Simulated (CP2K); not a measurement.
# AM1 run of SiHCl2O (SMILES O[Si](Cl)Cl)

Aim: the energy difference between two shapes of SiHCl2O at AM1, from 2 runs. The job is set up through an ASE script.

The results are computed with CP2K 2026.2.

2 further runs of the same task are left out: 1 that didn't finish, 1 set aside as unsound or not needed.

## 1. The structure to begin with

SiHCl2O: 5 atoms, total charge 0, spin state doublet. SMILES: `O[Si](Cl)Cl`. Geometry: relaxed at GFN2-xTB. This is one conformer, not always the lowest.

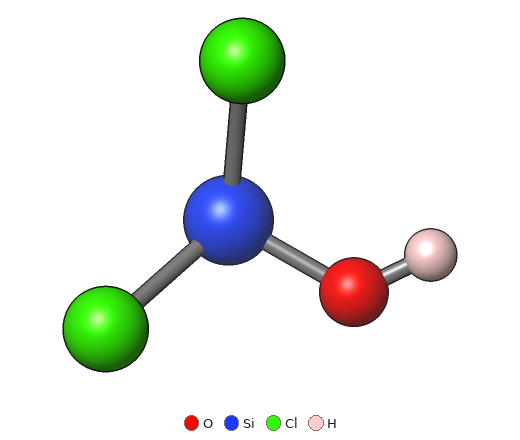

Viewed from a chosen angle; oxygen red, silicon blue, chlorine green, hydrogen pink.

## 2. Energy and gradient at AM1

The input, run.py:

```python
import numpy as np
from ase import Atoms
from ase.calculators.cp2k import CP2K

atoms = Atoms(['O', 'Si', 'Cl', 'Cl', 'H'],
              positions=[(-0.100050, 1.161920, -0.110780),
                         (-0.414790, -0.357710, 0.371930),
                         (1.352730, -1.328600, 0.681950),
                         (-1.477540, -1.158160, -1.139900),
                         (0.639640, 1.682550, 0.196790)])
atoms.set_cell([12.8, 13.0, 11.8])
atoms.center()
template = """
&FORCE_EVAL
  METHOD Quickstep
  &DFT
    CHARGE 0
    MULTIPLICITY 2
    UKS T
    # Quickstep
    &QS
      METHOD AM1
      EPS_DEFAULT 1.0E-10
      &SE
        &COULOMB
          CUTOFF [angstrom] 50
          RC_RANGE [angstrom] 0
        &END COULOMB
        &EXCHANGE
          CUTOFF [angstrom] 50
          RC_RANGE [angstrom] 0
        &END EXCHANGE
      &END SE
    &END QS
    &POISSON
      PERIODIC NONE
      POISSON_SOLVER ANALYTIC
    &END POISSON
    &SCF
      SCF_GUESS ATOMIC
      EPS_SCF 1.0E-07
      MAX_SCF 50
      &OT ON
        MINIMIZER DIIS
        PRECONDITIONER FULL_ALL
      &END OT
      &OUTER_SCF
        EPS_SCF 1.0E-07
        MAX_SCF 8
      &END OUTER_SCF
    &END SCF
    &PRINT
      &MOMENTS
        PERIODIC F
        REFERENCE COM
        MAX_MOMENT 1
      &END MOMENTS
      &MO_CUBES
        NLUMO 1
        NHOMO -1
        WRITE_CUBE F
      &END MO_CUBES
      &HIRSHFELD OFF
      &END HIRSHFELD
    &END PRINT
  &END DFT
  # structure
  &SUBSYS
  &END SUBSYS
&END FORCE_EVAL
"""
calculator = CP2K(command="cp2k.psmp -s", label="qs", inp=template, basis_set=None, basis_set_file=None, potential_file=None, pseudo_potential=None, xc=None, cutoff=None, max_scf=None, charge=None, uks=False,
            force_eval_method=None, print_level="LOW", poisson_solver=None, stress_tensor=False)
atoms.calc = calculator
e = atoms.get_potential_energy()
f = atoms.get_forces()
print(f"energy = {e:.6f} eV")
print("forces (eV/angstrom):")
for s, v in zip(atoms.get_chemical_symbols(), f):
    print(f"{s:2s} {v[0]:10.5f} {v[1]:10.5f} {v[2]:10.5f}")
```

Command:

```bash
$ OMP_NUM_THREADS=1 python run.py
```

Standard output:

```text
energy = -1168.952559 eV
forces (eV/angstrom):
O     1.02635    4.28552   -0.86100
Si   -0.62463   -3.83102    0.89376
Cl    0.09835   -0.15610    0.19951
Cl   -0.31543   -0.27474   -0.09802
H    -0.18464   -0.02365   -0.13425
```

qs.out:

```text
CP2K| version string:                                       CP2K version 2026.2
 CP2K| Input file name                                                    qs.inp

[... 22 lines left out ...]
 *** WARNING in qs_kind_types.F:2264 :: Information provided in the input ***
[... 87 lines left out ...]
  *** SCF run converged in    50 steps ***
[... 11 lines left out ...]
  outer SCF iter =    1 RMS gradient =   0.97E-07 energy =        -42.9582179729
[... 3 lines left out ...]
 SE_DIPOLE| Moment [a.u.]          -0.02988441      -0.66688876      -0.81840637
[... 3 lines left out ...]
 *** WARNING in qs_scf_post_se.F:140 :: Printing of MO cube files not ***
[... 28 lines left out ...]
 -------------------------------------------------------------------------------
```

Wall time 2.5 s (1 thread of Arm Neoverse N1, shared host); peak memory 0.14 GiB.

## 3. The distorted shape

The input, cp2k_ase.py:

```python
import numpy as np
from ase import Atoms
from ase.calculators.cp2k import CP2K

atoms = Atoms(['O', 'Si', 'Cl', 'Cl', 'H'],
              positions=[(0.023656, 1.221697, -0.076448),
                         (-0.377960, -0.432203, 0.305368),
                         (1.377791, -1.264433, 0.714396),
                         (-1.483619, -1.370276, -1.200191),
                         (0.759133, 1.712142, 0.109676)])
atoms.set_cell([12.9, 13.1, 11.9])
atoms.center()
inp = """
&FORCE_EVAL
  METHOD QUICKSTEP
  &DFT
    MULTIPLICITY 2
    SPIN_POLARIZED T
    ! Quickstep
    &QS
      METHOD AM1
      EPS_DEFAULT 1.0E-10
      &SE
        &COULOMB
          CUTOFF [angstrom] 50
          RC_RANGE [angstrom] 0
        &END COULOMB
        &EXCHANGE
          CUTOFF [angstrom] 50
          RC_RANGE [angstrom] 0
        &END EXCHANGE
      &END SE
    &END QS
    ! isolated system
    &POISSON
      PERIODIC NONE
      POISSON_SOLVER ANALYTIC
    &END POISSON
    ! self-consistent field
    &SCF
      SCF_GUESS ATOMIC
      EPS_SCF 1.0E-07
      MAX_SCF 50
      &OT
        MINIMIZER DIIS
        PRECONDITIONER FULL_ALL
      &END OT
      &OUTER_SCF
        EPS_SCF 1.0E-07
        MAX_SCF 8
      &END OUTER_SCF
    &END SCF
    &PRINT
      &MOMENTS
        PERIODIC F
        REFERENCE COM
        MAX_MOMENT 1
      &END MOMENTS
      &MO_CUBES
        NLUMO 1
        NHOMO -1
        WRITE_CUBE F
      &END MO_CUBES
      &HIRSHFELD OFF
      &END HIRSHFELD
    &END PRINT
  &END DFT
  &SUBSYS
  &END SUBSYS
&END FORCE_EVAL
"""
calc = CP2K(command="cp2k.psmp -s", label="job", inp=inp, basis_set=None, basis_set_file=None, potential_file=None, pseudo_potential=None, xc=None, cutoff=None, max_scf=None, charge=None, uks=False,
            force_eval_method=None, print_level="LOW", poisson_solver=None, stress_tensor=False)
atoms.calc = calc
e = atoms.get_potential_energy()
f = atoms.get_forces()
print(f"energy = {e:.6f} eV")
print("forces (eV/angstrom):")
for s, v in zip(atoms.get_chemical_symbols(), f):
    print(f"{s:2s} {v[0]:10.5f} {v[1]:10.5f} {v[2]:10.5f}")
```

Command:

```bash
$ OMP_NUM_THREADS=1 python cp2k_ase.py
```

Standard output:

```text
energy = -1169.029196 eV
forces (eV/angstrom):
O    -2.64446   -1.13101   -0.78046
Si   -0.19708    0.52975   -0.65361
Cl    0.53833   -0.55357    0.24327
Cl    0.42684    0.48400    0.55631
H     1.87637    0.67083    0.63449
```

job.out:

```text
CP2K| version string:                                       CP2K version 2026.2
 CP2K| Input file name                                                   job.inp

[... 16 lines left out ...]
 *** WARNING in qs_kind_types.F:2264 :: Information provided in the input ***
[... 8 lines left out ...]
 *** WARNING in qs_kind_types.F:2264 :: Information provided in the input ***
[... 94 lines left out ...]
  Heat of formation [kcal/mol]:                              -140.16387412146202
[... 20 lines left out ...]
  *** SCF run converged in     3 steps ***
[... 11 lines left out ...]
  outer SCF iter =    2 RMS gradient =   0.40E-07 energy =        -42.9610343171
[... 3 lines left out ...]
 SE_DIPOLE| Moment [a.u.]          -0.16725606      -0.38302821      -0.69089787
[... 3 lines left out ...]
 *** WARNING in qs_scf_post_se.F:140 :: Printing of MO cube files not ***
[... 28 lines left out ...]
 -------------------------------------------------------------------------------
```

It took 2.5 s on 1 thread of Arm Neoverse N1, shared host; peak memory 0.14 GiB.

## 4. What came out

At AM1:

| quantity | value |
| --- | --- |
| first shape: total energy | -42.95822 Eh |
| first shape: dipole moment | 2.68 D |
| first shape: heat of formation | -138.4 kcal/mol |
| distorted shape: total energy | -42.96103 Eh |
| distorted shape: dipole moment | 2.05 D |
| distorted shape: heat of formation | -140.2 kcal/mol |
| energy change with the atoms displaced | -0.077 eV |

With the atoms displaced the energy falls by 0.08 eV (7.4 kJ/mol). The first shape isn't relaxed at this level, so the change isn't measured from a minimum.
